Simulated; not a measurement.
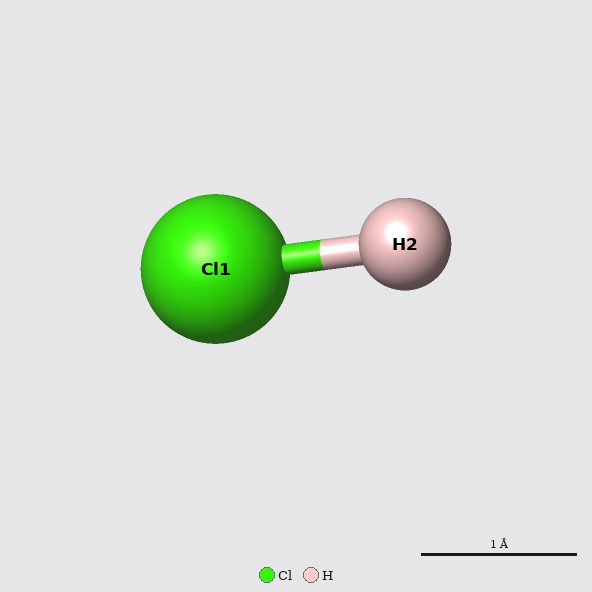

Numbered structure. The geometry was computed by an optimisation with PBE0-D4/def2-TZVP. No frequency run is at hand to confirm it as a minimum.

Which atoms are bonded, and how long are the bonds?

```json
{"bond": "Cl1–H2", "length (Å)": "1.279"}
```

Cost: the PBE0-D4/def2-TZVP relaxation behind this (2 atoms in its input) needed 1 s (wall time) on 4 threads of Intel Xeon Platinum 8259CL. The host was shared with other jobs. The program was a development build.
